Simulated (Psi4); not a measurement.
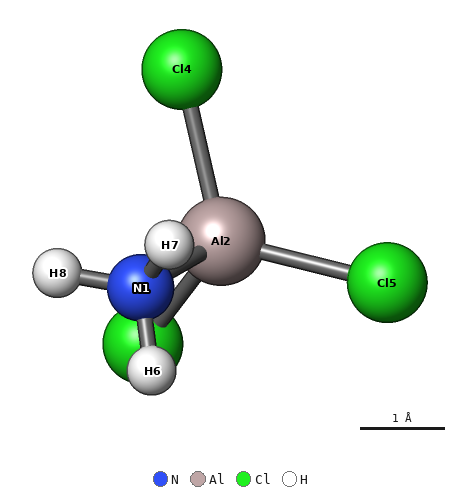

*The structure (ball-and-stick view, seen at a tilt; atoms are numbered from 1 in the order of the input). Sticks mark near contacts.*

Bond lengths as drawn: Al–Cl 2.11 Å, Al–N 2.00 Å and H–N 1.02 Å.

## Run report: AlNH3Cl3, energy and gradient calculation

The run: energy and gradient calculation of AlNH3Cl3, SMILES [NH3+][Al-]([Cl])([Cl])[Cl]. Method and program: r2SCAN/def2-SVPD, RKS (Psi4 1.11).

The geometry comes from this level: PBE0-D4/def2-TZVP.

## The input (alcl3h3n.py)
```python
import psi4

psi4.set_memory(1600000000)
psi4.set_num_threads(1)
psi4.set_output_file('psi4.out', False)

geom = psi4.geometry("""
0 1
N     -0.688700    -0.243700     0.686900
Al     0.690200     0.222000    -0.679800
Cl     2.132400    -1.278300    -0.324300
Cl    -0.431600     0.046500    -2.459600
Cl     1.204500     2.180300    -0.081700
H     -0.296800    -0.203400     1.623800
H     -1.472100     0.402400     0.644500
H     -1.045700    -1.183000     0.534400
symmetry c1
""")

psi4.set_options({
    'basis': 'def2-SVPD',
    'scf_type': 'df',
    'scf_initial_accelerator': 'none',
})

e_tot = psi4.gradient("r2scan", molecule=geom)
print('gradient / Eh bohr^-1')
print(e_tot.np.round(6))
for k, v in sorted(psi4.core.scalar_variables().items()):
    print(f'{k:45s} {v:18.10f}')
```

Hardware: 1 thread of Intel Xeon (Granite Rapids), 12 GiB of memory available, shared host.

Launch command:
```bash
python alcl3h3n.py
```

## Log
```
Psi4 1.11 release

gradient() will perform analytic gradient computation.

   => Loading Basis Set <=

    Name: DEF2-SVPD
    Role: ORBITAL
    Keyword: BASIS

         ---------------------------------------------------------
                                   SCF
                              RKS Reference
                        1 Threads,   1525 MiB Core
         ---------------------------------------------------------

  ==> Geometry <==

    Molecular point group: c1
    Full point group: C1

    Geometry (in Angstrom), charge = 0, multiplicity = 1:

       Center              X                  Y                   Z               Mass
    ------------   -----------------  -----------------  -----------------  -----------------
         N           -1.412182392870    -0.477079391247     1.399425291950    14.003074004430
         AL          -0.033282392870    -0.011379391247     0.032725291950    26.981538530000
         CL           1.408917607130    -1.511679391247     0.388225291950    34.968852682000
         CL          -1.155082392870    -0.186879391247    -1.747074708050    34.968852682000
         CL           0.481017607130     1.946920608753     0.630825291950    34.968852682000
         H           -1.020282392870    -0.436779391247     2.336325291950     1.007825032230
         H           -2.195582392870     0.169020608753     1.357025291950     1.007825032230
         H           -1.769182392870    -1.416379391247     1.246925291950     1.007825032230

  Running in c1 symmetry.

  Rotational constants: A =      0.05337  B =      0.05335  C =      0.03719 [cm^-1]
  Rotational constants: A =   1599.96001  B =   1599.24391  C =   1114.88897 [MHz]
  Nuclear repulsion =  420.704226816313280

  Charge       = 0
  Multiplicity = 1
  Electrons    = 74
  Nalpha       = 37
  Nbeta        = 37

  ==> Algorithm <==

  SCF Algorithm Type is DF.
  DIIS enabled.
  MOM disabled.
  Fractional occupation disabled.
  Guess Type is SAD.
  Energy threshold   = 1.00e-08
  Density threshold  = 1.00e-08
  Integral threshold = 1.00e-12

  ==> Primary Basis <==

  Basis Set: DEF2-SVPD
    Blend: DEF2-SVPD
    Number of shells: 63
    Number of basis functions: 149
    Number of Cartesian functions: 159
    Spherical Harmonics?: true
    Max angular momentum: 2

  ==> DFT Potential <==

   => LibXC <=

    Version 7.1.2

   => Composite Functional: R2SCAN <=

    r2SCAN Meta-GGA XC Functional  (0.1021/acs.jpclett.0c02405)

    Deriv               =              1
    GGA                 =           TRUE
    Meta                =           TRUE

    Exchange Hybrid     =          FALSE
    MP2 Hybrid          =          FALSE

   => Exchange Functionals <=

    1.0000   XC_MGGA_X_R2SCAN

   => Correlation Functionals <=

    1.0000   XC_MGGA_C_R2SCAN

   => LibXC Density Thresholds  <==

    XC_MGGA_C_R2SCAN:  1.00E-15
    XC_MGGA_X_R2SCAN:  1.00E-11

   => Molecular Quadrature <=

    Radial Scheme          =       TREUTLER
    Pruning Scheme         =           NONE
    Nuclear Scheme         =       TREUTLER

    Blocking Scheme        =         OCTREE
    BS radius alpha        =              1
    Pruning alpha          =              1
    Radial Points          =             75
    Spherical Points       =            302
    Total Points           =         172595
    Total Blocks           =           1392
    Max Points             =            256
    Max Functions          =            141
    Weights Tolerance      =       1.00E-15

   => Loading Basis Set <=

    Name: (DEF2-SVPD AUX)
    Role: JKFIT
    Keyword: DF_BASIS_SCF

  ==> Integral Setup <==

  DFHelper Memory: AOs need 0.112 GiB; user supplied 0.112 GiB.
  SCF_SUBTYPE=INCORE selected. In-core MEM_DF algorithm will be used.
  Using in-core AOs.

  ==> MemDFJK: Density-Fitted J/K Matrices <==

    J tasked:                   Yes
    K tasked:                    No
    wK tasked:                   No
    Memory [MiB]:               114
    Algorithm:                 Core
    Schwarz Cutoff:           1E-12
    Mask sparsity (%):       1.9278
    Fitting Condition:        1E-10

   => Auxiliary Basis Set <=

  Basis Set: (DEF2-SVPD AUX)
    Blend: DEF2-UNIVERSAL-JKFIT
    Number of shells: 195
    Number of basis functions: 643
    Number of Cartesian functions: 773
    Spherical Harmonics?: true
    Max angular momentum: 4

  Cached 50.0% of DFT collocation blocks in 0.735 [GiB].

  Minimum eigenvalue in the overlap matrix is 1.4927243801E-04.
  Reciprocal condition number of the overlap matrix is 1.6332589384E-05.
    Using symmetric orthogonalization.

  ==> Pre-Iterations <==

  SCF Guess: Superposition of Atomic Densities via on-the-fly atomic UHF (no occupation information).

   -------------------------
    Irrep   Nso     Nmo
   -------------------------
     A        149     149
   -------------------------
    Total     149     149
   -------------------------

  ==> Iterations <==

                           Total Energy        Delta E     RMS |[F,P]|

   @DF-RKS iter SAD: -1678.88705159785104   -1.67889e+03   0.00000e+00
   @DF-RKS iter   1: -1678.93760078569062   -5.05492e-02   5.14500e-03 DIIS
   @DF-RKS iter   2: -1678.76445264370409    1.73148e-01   6.40287e-03 DIIS
   @DF-RKS iter   3: -1679.19077760449181   -4.26325e-01   8.51565e-04 DIIS
   @DF-RKS iter   4: -1679.19842550131284   -7.64790e-03   1.81895e-04 DIIS
   @DF-RKS iter   5: -1679.19876519328227   -3.39692e-04   6.27240e-05 DIIS
   @DF-RKS iter   6: -1679.19881559701798   -5.04037e-05   1.30659e-05 DIIS
   @DF-RKS iter   7: -1679.19881790288377   -2.30587e-06   2.57562e-06 DIIS
   @DF-RKS iter   8: -1679.19881798275856   -7.98748e-08   7.01877e-07 DIIS
   @DF-RKS iter   9: -1679.19881798977121   -7.01266e-09   4.02187e-08 DIIS
   @DF-RKS iter  10: -1679.19881798979259   -2.13731e-11   6.84673e-09 DIIS
  Energy and wave function converged.

  ==> Post-Iterations <==

   Electrons on quadrature grid:
      Ntotal   =   74.0000128872 ; deviation = 1.289e-05

    Orbital Energies [Eh]
    ---------------------

    Doubly Occupied:

       1A   -101.158115     2A   -101.158096     3A   -101.158089
       4A    -55.825263     5A    -14.280314     6A     -9.355499
       7A     -9.355488     8A     -9.355483     9A     -7.102309
      10A     -7.102280    11A     -7.102274    12A     -7.098316
      13A     -7.098303    14A     -7.098298    15A     -7.098015
      16A     -7.098011    17A     -7.097990    18A     -4.126350
      19A     -2.667606    20A     -2.666408    21A     -2.666402
      22A     -0.934841    23A     -0.773448    24A     -0.758706
      25A     -0.758692    26A     -0.549617    27A     -0.549598
      28A     -0.455956    29A     -0.380014    30A     -0.350290
      31A     -0.350274    32A     -0.303423    33A     -0.303329
      34A     -0.303315    35A     -0.293900    36A     -0.293885
      37A     -0.279379

    Virtual:

      38A     -0.033191    39A      0.009563    40A      0.044575
      41A      0.044613    42A      0.060938    43A      0.060998
      44A      0.061605    45A      0.071316    46A      0.090083
      47A      0.090111    48A      0.100168    49A      0.104775
      50A      0.104787    51A      0.112760    52A      0.117753
      53A      0.117758    54A      0.145899    55A      0.145953
      56A      0.148974    57A      0.159950    58A      0.159971
      59A      0.172971    60A      0.187509    61A      0.204586
      62A      0.204611    63A      0.220293    64A      0.245311
      65A      0.245318    66A      0.257878    67A      0.269091
      68A      0.269114    69A      0.288752    70A      0.288769
      71A      0.291476    72A      0.317105    73A      0.317125
      74A      0.318062    75A      0.333266    76A      0.333287
      77A      0.355858    78A      0.371757    79A      0.372485
      80A      0.372515    81A      0.395456    82A      0.395484
      83A      0.396828    84A      0.418893    85A      0.438884
      86A      0.438920    87A      0.449969    88A      0.486664
      89A      0.496438    90A      0.496443    91A      0.513245
      92A      0.513335    93A      0.533740    94A      0.620726
      95A      0.620756    96A      0.627033    97A      0.692914
      98A      0.692955    99A      0.767308   100A      0.767339
     101A      0.772878   102A      0.904101   103A      0.904123
     104A      0.926994   105A      0.939095   106A      0.939127
     107A      0.960871   108A      1.005132   109A      1.005185
     110A      1.010655   111A      1.019391   112A      1.019733
     113A      1.031953   114A      1.032027   115A      1.041373
     116A      1.044476   117A      1.044537   118A      1.073484
     119A      1.073546   120A      1.116592   121A      1.130040
     122A      1.156847   123A      1.156921   124A      1.206973
     125A      1.207045   126A      1.256121   127A      1.268689
     128A      1.268704   129A      1.323594   130A      1.460355
     131A      1.460376   132A      1.493538   133A      1.584138
     134A      1.598051   135A      1.598088   136A      1.661509
     137A      1.853234   138A      1.853284   139A      2.005909
     140A      2.005952   141A      2.085516   142A      2.099167
     143A      2.099194   144A      2.505790   145A      2.805707
     146A      2.805732   147A      3.001468   148A      3.496454
     149A      3.496496

    Final Occupation by Irrep:
              A
    DOCC [    37 ]
    NA   [    37 ]
    NB   [    37 ]

  @DF-RKS Final Energy: -1679.19881798979259

   => Energetics <=

    Nuclear Repulsion Energy =            420.7042268163132803
    One-Electron Energy =               -3158.4552033552531611
    Two-Electron Energy =                1169.9517977716463975
    DFT Exchange-Correlation Energy =    -111.3996392224991041
    Empirical Dispersion Energy =           0.0000000000000000
    VV10 Nonlocal Energy =                  0.0000000000000000
    Total Energy =                      -1679.1988179897925875

Computation Completed

Properties will be evaluated at   0.000000,   0.000000,   0.000000 [a0]

Properties computed using the SCF density matrix

 Multipole Moments:

 ------------------------------------------------------------------------------------
     Multipole            Electronic (a.u.)      Nuclear  (a.u.)        Total (a.u.)
 ------------------------------------------------------------------------------------

 L = 1.  Multiply by 2.5417464519 to convert [e a0] to [Debye]
 Dipole X            :          3.6177263           -5.3110697           -1.6933435
 Dipole Y            :          1.2221578           -1.7942476           -0.5720898
 Dipole Z            :         -3.5856229            5.2634005            1.6777776
 Magnitude           :                                                    2.4514560

 ------------------------------------------------------------------------------------

	total time  =         14 seconds =       0.23 minutes

         ------------------------------------------------------------
                                   SCF GRAD
         ------------------------------------------------------------

  ==> Geometry <==

    Molecular point group: c1
    Full point group: C1

    Geometry (in Angstrom), charge = 0, multiplicity = 1:

       Center              X                  Y                   Z               Mass
    ------------   -----------------  -----------------  -----------------  -----------------
         N           -1.412182392870    -0.477079391247     1.399425291950    14.003074004430
         AL          -0.033282392870    -0.011379391247     0.032725291950    26.981538530000
         CL           1.408917607130    -1.511679391247     0.388225291950    34.968852682000
         CL          -1.155082392870    -0.186879391247    -1.747074708050    34.968852682000
         CL           0.481017607130     1.946920608753     0.630825291950    34.968852682000
         H           -1.020282392870    -0.436779391247     2.336325291950     1.007825032230
         H           -2.195582392870     0.169020608753     1.357025291950     1.007825032230
         H           -1.769182392870    -1.416379391247     1.246925291950     1.007825032230

  Nuclear repulsion =  420.704226816313280

  ==> Basis Set <==

  Basis Set: DEF2-SVPD
    Blend: DEF2-SVPD
    Number of shells: 63
    Number of basis functions: 149
    Number of Cartesian functions: 159
    Spherical Harmonics?: true
    Max angular momentum: 2

  ==> DFJKGrad: Density-Fitted SCF Gradients <==

    Gradient:                    1
    J tasked:                  Yes
    K tasked:                   No
    wK tasked:                  No
    Integrals threads:           1
    Memory [MiB]:             1144
    Schwarz Cutoff:          1E-12
    Fitting Condition:       1E-10

   => Auxiliary Basis Set <=

  Basis Set: (DEF2-SVPD AUX)
    Blend: DEF2-UNIVERSAL-JKFIT
    Number of shells: 195
    Number of basis functions: 643
    Number of Cartesian functions: 773
    Spherical Harmonics?: true
    Max angular momentum: 4

  ==> DFT Potential <==

   => LibXC <=

    Version 7.1.2

   => Composite Functional: R2SCAN <=

    r2SCAN Meta-GGA XC Functional  (0.1021/acs.jpclett.0c02405)

    Deriv               =              1
    GGA                 =           TRUE
    Meta                =           TRUE

    Exchange Hybrid     =          FALSE
    MP2 Hybrid          =          FALSE

   => Exchange Functionals <=

    1.0000   XC_MGGA_X_R2SCAN

   => Correlation Functionals <=

    1.0000   XC_MGGA_C_R2SCAN

   => LibXC Density Thresholds  <==

    XC_MGGA_C_R2SCAN:  1.00E-15
    XC_MGGA_X_R2SCAN:  1.00E-11

   => Molecular Quadrature <=

    Radial Scheme          =       TREUTLER
    Pruning Scheme         =           NONE
    Nuclear Scheme         =       TREUTLER

    Blocking Scheme        =         OCTREE
    BS radius alpha        =              1
    Pruning alpha          =              1
    Radial Points          =             75
    Spherical Points       =            302
    Total Points           =         172595
    Total Blocks           =           1392
    Max Points             =            256
    Max Functions          =            141
    Weights Tolerance      =       1.00E-15

  -Total Gradient:
     Atom            X                  Y                   Z
    ------   -----------------  -----------------  -----------------
       1       -0.003669201102    -0.001207798403     0.003643779480
       2        0.001117803959     0.000374553310    -0.001160169572
       3       -0.005015955175     0.005446125781    -0.001348149337
       4        0.004131281302     0.000663561200     0.006358170594
       5       -0.001822505732    -0.006766898960    -0.002136234686
       6       -0.000962415764     0.000044777881    -0.004440320018
       7        0.003838089811    -0.002420298114    -0.000456870689
       8        0.002101339590     0.004037325475    -0.000009763180

	total time  =          2 seconds =       0.03 minutes
```

## Standard output
```
gradient / Eh bohr^-1
[[-3.669e-03 -1.208e-03  3.644e-03]
 [ 1.118e-03  3.750e-04 -1.160e-03]
 [-5.016e-03  5.446e-03 -1.348e-03]
 [ 4.131e-03  6.640e-04  6.358e-03]
 [-1.823e-03 -6.767e-03 -2.136e-03]
 [-9.620e-04  4.500e-05 -4.440e-03]
 [ 3.838e-03 -2.420e-03 -4.570e-04]
 [ 2.101e-03  4.037e-03 -1.000e-05]]
CURRENT ENERGY                                  -1679.1988179898
CURRENT REFERENCE ENERGY                        -1679.1988179898
DD SOLVATION ENERGY                                 0.0000000000
DFT FUNCTIONAL TOTAL ENERGY                     -1679.1988179898
DFT TOTAL ENERGY                                -1679.1988179898
DFT VV10 ENERGY                                     0.0000000000
DFT XC ENERGY                                    -111.3996392225
GRID ELECTRONS ALPHA                               37.0000064436
GRID ELECTRONS BETA                                37.0000064436
GRID ELECTRONS TOTAL                               74.0000128872
NUCLEAR REPULSION ENERGY                          420.7042268163
ONE-ELECTRON ENERGY                             -3158.4552033553
PCM POLARIZATION ENERGY                             0.0000000000
PE ENERGY                                           0.0000000000
SCF ITERATION ENERGY                            -1679.1988179898
SCF ITERATIONS                                     10.0000000000
SCF TOTAL ENERGY                                -1679.1988179898
TWO-ELECTRON ENERGY                              1169.9517977716
XC GRID RADIAL POINTS                              75.0000000000
XC GRID SPHERICAL POINTS                          302.0000000000
XC GRID TOTAL POINTS                           172595.0000000000
```

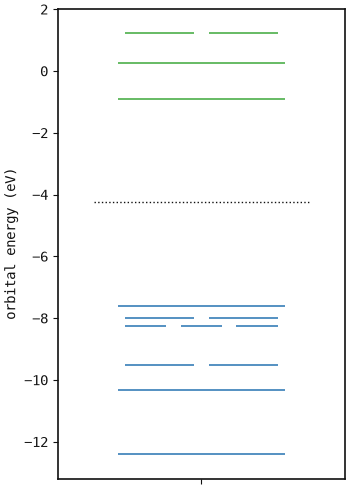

*Orbital energies near the frontier; the dotted line parts filled from empty levels, and levels within 0.02 eV of each other stand side by side.*

Highest filled −7.60 eV, lowest empty −0.90 eV, 6.70 eV apart.

## Key numbers

| quantity | value |
| --- | --- |
| outcome | converged |
| total energy | −1679.198818 hartree |
| basis functions | 149 |
| largest force | 0.391 eV/Å |
| HOMO | −7.60 eV |
| LUMO | −0.90 eV |
| dipole moment | 6.23 D |
| wall time | 17 s |
| peak memory | 1.1 GiB |
